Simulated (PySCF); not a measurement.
# NMR shielding calculation of C5H8BF3

- system: C5H8BF3
- method: GIAO PBE0/6-31++G** NMR shielding, non-relativistic, gas phase (PySCF 2.14.0)

The geometry comes from this level: GFN2-xTB. It belongs to a series of runs on one base structure; here: PBE0/6-31++G**; level_shift 0.2. Figures and captions count atoms from 1; the log counts them from 0 in places.

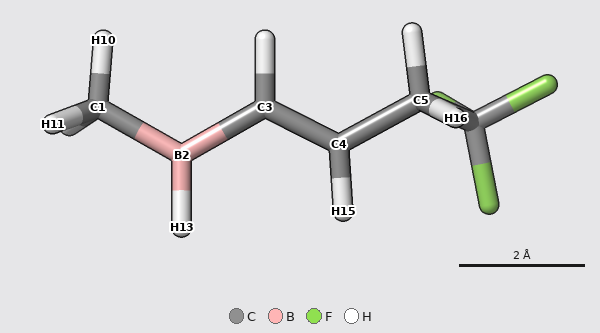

**Figure 1.** The structure as given in the input (stick view, seen on its broad side; atoms are numbered from 1 in the order of the input). Bond lengths as drawn: B–C 1.55 to 1.57 Å, B–H 1.17 Å, C–C 1.33 to 1.52 Å, C–F 1.34 Å and C–H 1.08 to 1.09 Å.

Input
```
{"job": {"kind": "nmr", "xc": "PBE0", "basis": "6-31++G**", "pop": true, "scf": {"level_shift": 0.2}}, "charge": 0, "multiplicity": 1}
C      3.262368    -0.485732     0.037612
B      1.926177     0.111492    -0.527726
C      0.648132     0.167250     0.348271
C     -0.539955     0.571221    -0.102831
C     -1.797424     0.609538     0.715522
C     -2.844747    -0.316754     0.123900
F     -2.445066    -1.595978     0.100367
F     -3.989896    -0.291320     0.827856
F     -3.168947     0.007784    -1.135925
H      3.223831    -0.774797     1.084953
H      4.087922     0.214303    -0.088109
H      3.545984    -1.368416    -0.536378
H      1.886083     0.516603    -1.626841
H      0.696938    -0.148245     1.386222
H     -0.658324     0.889226    -1.130210
H     -2.226109     1.615761     0.718673
H     -1.613964     0.290094     1.743121
```

The first line tells a small driver script what to run in PySCF; the rest is the geometry in Å.

Launched with:
```bash
OMP_NUM_THREADS=1 python <driver script> task.json out
```

Output
```
final grid: 145040 points
cycle   1  E = -519.0060803966  dE =  1.185e+00  |g| = 9.548e-01  |ddm| = 4.206e+00
cycle   2  E = -519.0200755421  dE = -1.400e-02  |g| = 1.033e+00  |ddm| = 2.063e+00
cycle   3  E = -519.1878234256  dE = -1.677e-01  |g| = 1.662e-01  |ddm| = 7.074e-01
cycle   4  E = -519.1937767238  dE = -5.953e-03  |g| = 3.344e-02  |ddm| = 2.718e-01
cycle   5  E = -519.1939905268  dE = -2.138e-04  |g| = 6.677e-03  |ddm| = 5.706e-02
cycle   6  E = -519.1940008596  dE = -1.033e-05  |g| = 3.965e-03  |ddm| = 1.577e-02
cycle   7  E = -519.1940042347  dE = -3.375e-06  |g| = 8.953e-04  |ddm| = 7.978e-03
cycle   8  E = -519.1940044503  dE = -2.155e-07  |g| = 1.840e-04  |ddm| = 3.210e-03
cycle   9  E = -519.1940044666  dE = -1.635e-08  |g| = 4.801e-05  |ddm| = 1.034e-03
cycle  10  E = -519.1940044684  dE = -1.767e-09  |g| = 2.383e-05  |ddm| = 3.690e-04
cycle  11  E = -519.1940044687  dE = -2.912e-10  |g| = 1.023e-05  |ddm| = 1.421e-04
level shift removed, Fock matrix diagonalised once more
converged SCF energy = -519.1940044687

GIAO shielding tensors (ppm)
atom      isotropic    diamagn.    paramagn.     s11        s22        s33       span
  0 C      184.529     256.506     -71.976    162.363    194.165    197.060     34.696
  1 B       41.716     180.488    -138.772    -23.567     22.602    126.112    149.679
  2 C       56.038     273.429    -217.392    -48.561     55.211    161.463    210.024
  3 C       46.335     258.341    -212.005    -57.387     35.183    161.211    218.598
  4 C      152.424     254.105    -101.681    136.443    152.752    168.077     31.634
  5 C       68.515     250.488    -181.972     67.482     68.454     69.611      2.128
  6 F      264.620     471.720    -207.099    179.514    268.983    345.363    165.849
  7 F      259.164     461.647    -202.483    173.110    251.091    353.291    180.181
  8 F      266.765     470.066    -203.301    182.414    269.955    347.925    165.510
  9 H       30.656      31.586      -0.929     27.145     29.847     34.977      7.833
 10 H       30.754      29.556       1.198     27.183     28.738     36.341      9.159
 11 H       30.908      30.282       0.626     27.567     28.801     36.355      8.788
 12 H       24.684      28.897      -4.213     18.840     26.770     28.442      9.601
 13 H       24.558      37.337     -12.779     18.784     24.748     30.142     11.358
 14 H       24.548      32.670      -8.122     21.306     23.566     28.772      7.466
 15 H       28.462      28.429       0.033     25.494     27.683     32.210      6.715
 16 H       28.825      31.266      -2.442     25.634     28.609     32.231      6.598
```

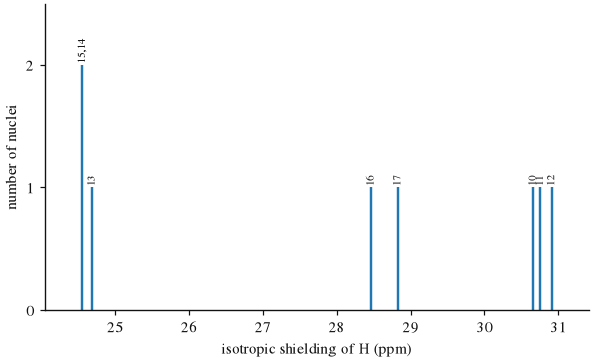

**Figure 2.** Isotropic shieldings of the hydrogen nuclei in this fixed geometry, labelled by atom number; shielding grows to the right, so chemical shift grows to the left. The least shielded is H15 (24.5 ppm), the most shielded H12 (30.9 ppm).

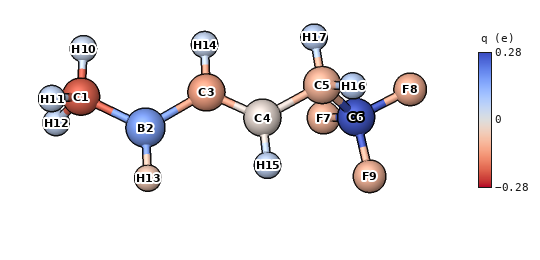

**Figure 3.** Hirshfeld charges, as the colour of each atom (ball-and-stick view, seen at a tilt; atoms are numbered from 1 in the order of the input). By element: C −0.21 to +0.26, B +0.16, F −0.10 and H −0.06 to +0.07 e.

Key numbers

- outcome: converged
- total energy: −519.194004 hartree
- HOMO: −8.33 eV
- LUMO: −1.87 eV
- dipole moment: 2.13 D
- isotropic shielding, C: 46.3 to 184.5 ppm
- isotropic shielding, B: 41.7 ppm
- isotropic shielding, F: 259.2 to 266.8 ppm
- isotropic shielding, H: 24.5 to 30.9 ppm
- hardware: 1 CPU thread, shared host
- wall time: 29 s
- peak memory: 0.86 GiB

Settings chosen away from the usual ones: PBE0/6-31++G**; level_shift 0.2.

Hardware: one thread of Arm Neoverse V2. The machine was shared with other jobs.
